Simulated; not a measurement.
## Geometry relaxation, with input and output: CH3OZn (part 1 of 2)

CH3OZn, multiplicity 2, computed with PBE0/def2-SVP, UKS.

Figures and captions count atoms from 1; the log counts them from 0 in places.

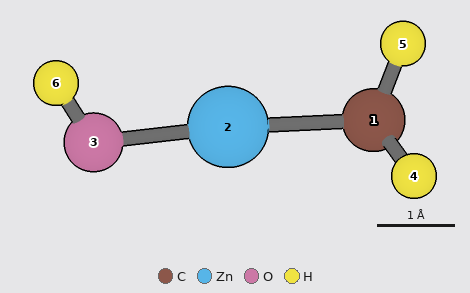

**Figure 1.** The structure as given in the input (ball-and-stick view, seen on its broad side; atoms are numbered from 1 in the order of the input). Sticks mark near contacts. Bond lengths as drawn: C–H 1.09 Å, C–Zn 1.92 Å, H–O 0.96 Å and O–Zn 1.78 Å.

**Input file**
```yaml
crystal:
  periodic: [false, false, false]
  atoms:
    - {symbol: C, position_ang: [-0.984000, 0.656300, -0.330100]}
    - {symbol: Zn, position_ang: [0.573500, -0.400800, 0.047300]}
    - {symbol: O, position_ang: [2.028700, -1.399800, 0.276400]}
    - {symbol: H, position_ang: [-0.734800, 1.481900, -0.999900]}
    - {symbol: H, position_ang: [-1.397000, 1.075000, 0.590000]}
    - {symbol: H, position_ang: [2.330400, -1.528500, 1.176300]}
basis:
  gaussian:
    orbitals: def2-SVP
magnetization:
  spin_polarized: true
  initial_magnetization: 1
relax: {}
hamiltonian:
  xc: pbe0
```

Launch command:
```bash
dft run job.yaml --threads 1 --pin off --max-ram 3480MiB --events-out events.jsonl --progress --plain --runs-dir runs
```

**Output**
```
The last accepted step is kept in runs//last_step.txt (removed where the run ends without a failure and the disk answers)
Functional definition: PBE0
  name "PBE0"
  parameter a = 0.25
  parameter kappa = 0.804
  parameter beta = 0.06672455060314922
  exchange = (1 - a)*pbe_x(kappa = kappa, mu = beta*pi^2/3) + a*exact_x
  correlation = pbe_c(beta = beta)
781 factors; integrals over basis functions are off by at most 2.9e-4 eV
mean field evaluation 1: about -51522.1220 eV, gradient 4.9e1 eV
mean field evaluation 2: about -51499.6891 eV, gradient 8.9e1 eV
mean field evaluation 4: about -51530.9444 eV, gradient 5.8e0 eV
mean field evaluation 8: about -51531.1537 eV, gradient 8.4e-2 eV
mean field evaluation 16: about -51531.1539 eV, gradient 9.2e-5 eV
mean field -51531.15387055 eV, -1893.7349756721 hartree, gradient 1.6e-5 eV, S^2 0.753994; 0 other end points of the search recorded, 0 dependent functions left out
the calculation of the forces begins
reference -51531.15390124 eV, -1893.7349767998 hartree; 24, 23 occupied and 50, 51 virtual orbitals, 781 factors
relax step   1: F+E_penalty+E_count = -51531.15387055 eV  Δ(F+E_penalty+E_count) = +0.000e0 eV  max|allowed force component| = 1.441e0 eV/Å  Δτ_max = 0.0000 Å  (30 SCF iters, accepted)
these checks for a lower state are left out or cut short: starts, cluster_reference, orbital_swaps, neighbouring_geometries, increment
781 factors; integrals over basis functions are off by at most 4.3e-4 eV
mean field -51531.33754609 eV, -1893.7417256238 hartree, gradient 2.0e-5 eV, S^2 0.754937; 0 other end points of the search recorded, 0 dependent functions left out
[... from here on the field's lines of each further geometry are left out, up to the last ...]
relax step   2: F+E_penalty+E_count = -51531.33754609 eV  Δ(F+E_penalty+E_count) = -1.837e-1 eV  max|allowed force component| = 1.839e0 eV/Å  Δτ_max = 0.1915 Å  (33 SCF iters, accepted)
relax step   3: F+E_penalty+E_count = -51531.44755423 eV  Δ(F+E_penalty+E_count) = -1.100e-1 eV  max|allowed force component| = 7.643e-1 eV/Å  Δτ_max = 0.1439 Å  (33 SCF iters, accepted)
relax step   4: F+E_penalty+E_count = -51531.47448638 eV  Δ(F+E_penalty+E_count) = -2.693e-2 eV  max|allowed force component| = 3.216e-1 eV/Å  Δτ_max = 0.0347 Å  (34 SCF iters, accepted)
relax step   5: F+E_penalty+E_count = -51531.47481294 eV  Δ(F+E_penalty+E_count) = -3.266e-4 eV  max|allowed force component| = 2.697e-1 eV/Å  Δτ_max = 0.0175 Å  (34 SCF iters, accepted)
relax step   6: F+E_penalty+E_count = -51531.48117397 eV  Δ(F+E_penalty+E_count) = -6.361e-3 eV  max|allowed force component| = 4.694e-2 eV/Å  Δτ_max = 0.0598 Å  (33 SCF iters, accepted)
relax step   7: F+E_penalty+E_count = -51531.48184324 eV  Δ(F+E_penalty+E_count) = -6.693e-4 eV  max|allowed force component| = 8.987e-3 eV/Å  Δτ_max = 0.0410 Å  (32 SCF iters, accepted)
relax step   8: F+E_penalty+E_count = -51531.48081645 eV  Δ(F+E_penalty+E_count) = +1.027e-3 eV  max|allowed force component| = 3.146e-1 eV/Å  Δτ_max = 0.0509 Å  (33 SCF iters, rejected (line search))
relax step   9: F+E_penalty+E_count = -51531.48201958 eV  Δ(F+E_penalty+E_count) = -1.763e-4 eV  max|allowed force component| = 4.503e-2 eV/Å  Δτ_max = 0.0246 Å  (33 SCF iters, accepted)
relax step  10: F+E_penalty+E_count = -51531.48096679 eV  Δ(F+E_penalty+E_count) = +1.053e-3 eV  max|allowed force component| = 2.262e-1 eV/Å  Δτ_max = 0.0309 Å  (32 SCF iters, rejected (line search))
relax step  11: F+E_penalty+E_count = -51531.48222198 eV  Δ(F+E_penalty+E_count) = -2.024e-4 eV  max|allowed force component| = 2.142e-2 eV/Å  Δτ_max = 0.0154 Å  (32 SCF iters, accepted)
relax step  12: F+E_penalty+E_count = -51531.48193312 eV  Δ(F+E_penalty+E_count) = +2.889e-4 eV  max|allowed force component| = 2.014e-1 eV/Å  Δτ_max = 0.0475 Å  (32 SCF iters, rejected (line search))
relax step  13: F+E_penalty+E_count = -51531.48243439 eV  Δ(F+E_penalty+E_count) = -2.124e-4 eV  max|allowed force component| = 1.805e-2 eV/Å  Δτ_max = 0.0237 Å  (33 SCF iters, accepted)
relax step  14: F+E_penalty+E_count = -51531.48251974 eV  Δ(F+E_penalty+E_count) = -8.535e-5 eV  max|allowed force component| = 7.837e-2 eV/Å  Δτ_max = 0.0244 Å  (32 SCF iters, accepted)
relax step  15: F+E_penalty+E_count = -51531.48263779 eV  Δ(F+E_penalty+E_count) = -1.180e-4 eV  max|allowed force component| = 5.651e-2 eV/Å  Δτ_max = 0.0090 Å  (27 SCF iters, accepted)
relax step  16: F+E_penalty+E_count = -51531.48287778 eV  Δ(F+E_penalty+E_count) = -2.400e-4 eV  max|allowed force component| = 2.004e-3 eV/Å  Δτ_max = 0.0257 Å  (33 SCF iters, accepted)
relax step  17: F+E_penalty+E_count = -51531.48243819 eV  Δ(F+E_penalty+E_count) = +4.396e-4 eV  max|allowed force component| = 1.816e-1 eV/Å  Δτ_max = 0.0532 Å  (32 SCF iters, rejected (line search))
relax step  18: F+E_penalty+E_count = -51531.48298965 eV  Δ(F+E_penalty+E_count) = -1.119e-4 eV  max|allowed force component| = 3.041e-2 eV/Å  Δτ_max = 0.0260 Å  (33 SCF iters, accepted)
relax step  19: F+E_penalty+E_count = -51531.48299401 eV  Δ(F+E_penalty+E_count) = -4.359e-6 eV  max|allowed force component| = 5.296e-2 eV/Å  Δτ_max = 0.0176 Å  (32 SCF iters, accepted)
relax step  20: F+E_penalty+E_count = -51531.48305362 eV  Δ(F+E_penalty+E_count) = -5.961e-5 eV  max|allowed force component| = 2.740e-2 eV/Å  Δτ_max = 0.0048 Å  (27 SCF iters, accepted)
relax step  21: F+E_penalty+E_count = -51531.48313081 eV  Δ(F+E_penalty+E_count) = -7.720e-5 eV  max|allowed force component| = 1.335e-3 eV/Å  Δτ_max = 0.0114 Å  (34 SCF iters, accepted)
relax step  22: F+E_penalty+E_count = -51531.48315531 eV  Δ(F+E_penalty+E_count) = -2.449e-5 eV  max|allowed force component| = 1.433e-2 eV/Å  Δτ_max = 0.0154 Å  (32 SCF iters, accepted)
relax step  23: F+E_penalty+E_count = -51531.48316111 eV  Δ(F+E_penalty+E_count) = -5.802e-6 eV  max|allowed force component| = 1.640e-2 eV/Å  Δτ_max = 0.0038 Å  (26 SCF iters, accepted)
relax step  24: F+E_penalty+E_count = -51531.48317071 eV  Δ(F+E_penalty+E_count) = -9.603e-6 eV  max|allowed force component| = 1.394e-2 eV/Å  Δτ_max = 0.0049 Å  (27 SCF iters, accepted)
relax step  25: F+E_penalty+E_count = -51531.48317653 eV  Δ(F+E_penalty+E_count) = -5.824e-6 eV  max|allowed force component| = 1.285e-2 eV/Å  Δτ_max = 0.0041 Å  (25 SCF iters, accepted)
the calculation of the forces begins
reference -51531.48321507 eV, -1893.7470788601 hartree; 24, 23 occupied and 50, 51 virtual orbitals, 781 factors
relax step  26: F+E_penalty+E_count = -51531.48318366 eV  Δ(F+E_penalty+E_count) = -7.128e-6 eV  max|allowed force component| = 6.896e-3 eV/Å  Δτ_max = 0.0051 Å  (26 SCF iters, accepted)
781 factors; integrals over basis functions are off by at most 3.8e-4 eV
mean field evaluation 192: about -51501.4921 eV, gradient 8.8e1 eV
```

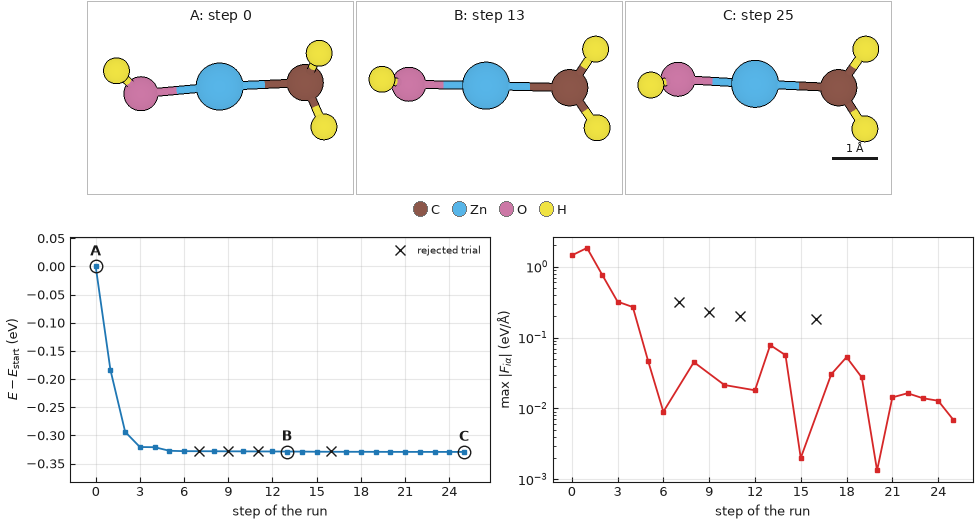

**Figure 2.** Frames of the relaxation (ball-and-stick view, seen at a tilt) above the curves, on which the letters mark them (the first geometry is step 0 here and step 1 in the log).

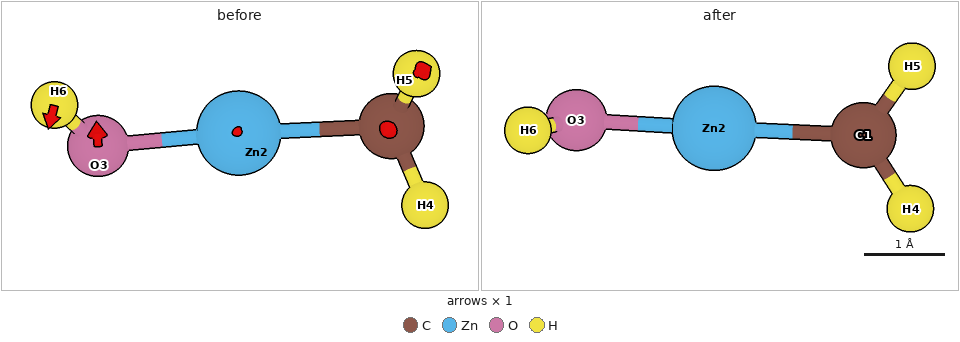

**Figure 3.** Before (left) and after (right) the relaxation, at one scale (ball-and-stick view, seen at a tilt). The red arrows give the displacements, at true length. O3 moves most after the best rigid fit: 0.35 Å. By element the largest moves are O 0.35 Å, H 0.33 Å, C 0.31 Å, Zn 0.12 Å. Distances before and after: C1–Zn2 1.920 → 1.897 Å, Zn2–O3 1.780 → 1.774 Å, C1–H4 1.092 → 1.098 Å. Among the angles that change: Zn2–C1–H4 110.6° → 123.5°, H4–C1–H5 108.3° → 112.9°. Over 25 geometry steps the energy falls by 0.329 eV. The largest force component goes from 1.4 to 0.0069 eV/Å. The line search rejected the trial steps at points 7, 9, 11, 16 (counted from 0) and went back. (Atoms are counted from 1 in the order of the input.)

```
mean field -51531.48318366 eV, -1893.7470777057 hartree, gradient 1.9e-5 eV, S^2 0.754563; 1 other end points of the search recorded, 0 dependent functions left out
the calculation of the forces begins
reference -51531.48321507 eV, -1893.7470788601 hartree; 24, 23 occupied and 50, 51 virtual orbitals, 781 factors
Total energy: -51531.48321507 eV, -1893.7470788601 hartree
Atom 0 at    -0.773302     0.849585    -0.193831 Å, force     0.000867     0.002087    -0.000224 eV/Å
Atom 1 at     0.605855    -0.404220     0.158326 Å, force    -0.001944    -0.001683    -0.000816 eV/Å
Atom 2 at     1.836779    -1.654738     0.417890 Å, force     0.006896     0.004279     0.006280 eV/Å
Atom 3 at    -0.763895     1.536572    -1.049971 Å, force    -0.000529    -0.000770     0.000980 eV/Å
Atom 4 at    -1.661289     0.968811     0.440383 Å, force     0.000488    -0.000515    -0.000711 eV/Å
Atom 5 at     2.572652    -1.411910     0.987204 Å, force    -0.005777    -0.003398    -0.005509 eV/Å
Dipole moment:    -0.012959     0.341540     0.134359 e Å
```

**Trajectory as extended XYZ (Å, eV, eV/Å), 26 frames, from step=1 to step=26**
```
6
Properties=species:S:1:pos:R:3:forces:R:3 step=1 energy=-51531.15387
C    -0.9840    0.6563   -0.3301    1.4412   0.2574   0.6648
Zn    0.5735   -0.4008    0.0473   -0.1692  -0.4943  -0.1860
O     2.0287   -1.3998    0.2764   -0.1207   0.1263  -0.1883
H    -0.7348    1.4819   -0.9999   -0.4521   0.1523  -0.5938
H    -1.3970    1.0750    0.5900   -0.7505  -0.0314   0.1201
H     2.3304   -1.5285    1.1763    0.0513  -0.0103   0.1831
6
Properties=species:S:1:pos:R:3:forces:R:3 step=2 energy=-51531.33755
C    -0.8419    0.7460   -0.2449   -0.6896   1.8387  -0.0144
Zn    0.6594   -0.4035    0.0855   -0.2281   0.1117  -0.0518
O     2.0809   -1.4528    0.2817   -0.0839   0.0386  -0.0441
H    -0.8866    1.5094   -1.1133    0.1274  -1.2866   1.0771
H    -1.5679    1.1082    0.5695    0.8945  -0.7196  -0.9724
H     2.3728   -1.6233    1.1816   -0.0202   0.0173   0.0057
6
Properties=species:S:1:pos:R:3:forces:R:3 step=3 energy=-51531.44755
C    -0.7664    0.8560   -0.1912   -0.7643   0.5262  -0.1431
Zn    0.6791   -0.3573    0.1101   -0.0847   0.1164  -0.0122
O     2.0429   -1.4872    0.2741   -0.0695   0.0459   0.0382
H    -0.9126    1.4505   -1.1370    0.2042  -0.5024   0.7304
H    -1.6054    1.0464    0.5383    0.7490  -0.2084  -0.5508
H     2.3792   -1.6243    1.1657   -0.0346   0.0222  -0.0625
6
Properties=species:S:1:pos:R:3:forces:R:3 step=4 energy=-51531.47449
C    -0.7538    0.8792   -0.1808   -0.3216  -0.0145   0.0316
Zn    0.6722   -0.3424    0.1153    0.0425   0.0220   0.0066
O     2.0115   -1.5016    0.2716   -0.0242   0.0386   0.1163
H    -0.8979    1.4305   -1.1250    0.0664  -0.0492   0.1541
H    -1.5980    1.0177    0.5230    0.2877  -0.0133  -0.1841
H     2.3828   -1.5992    1.1559   -0.0507   0.0165  -0.1245
6
Properties=species:S:1:pos:R:3:forces:R:3 step=5 energy=-51531.47481
C    -0.7528    0.8775   -0.1799   -0.2503  -0.0330   0.0264
Zn    0.6831   -0.3363    0.1176   -0.1810   0.1591  -0.0272
O     1.9970   -1.5108    0.2749    0.0466  -0.0509  -0.0449
H    -0.8951    1.4312   -1.1223    0.0624  -0.0401   0.1361
H    -1.5998    1.0114    0.5201    0.2697  -0.0163  -0.1589
H     2.3844   -1.5889    1.1496    0.0527  -0.0188   0.0685
6
Properties=species:S:1:pos:R:3:forces:R:3 step=6 energy=-51531.48117
C    -0.7737    0.8521   -0.1939    0.0003  -0.0125   0.0004
Zn    0.6518   -0.3594    0.1169   -0.0171   0.0220   0.0172
O     1.9680   -1.5320    0.2921    0.0469  -0.0436   0.0136
H    -0.8605    1.4619   -1.1022   -0.0013   0.0097  -0.0028
H    -1.5986    1.0143    0.5118    0.0007   0.0025  -0.0022
H     2.4298   -1.5527    1.1354   -0.0295   0.0219  -0.0262
```

The run behind this (6 atoms in its input) took 2 min (wall time) on one thread of Arm Neoverse V2. The host was shared, and the program was a development build.
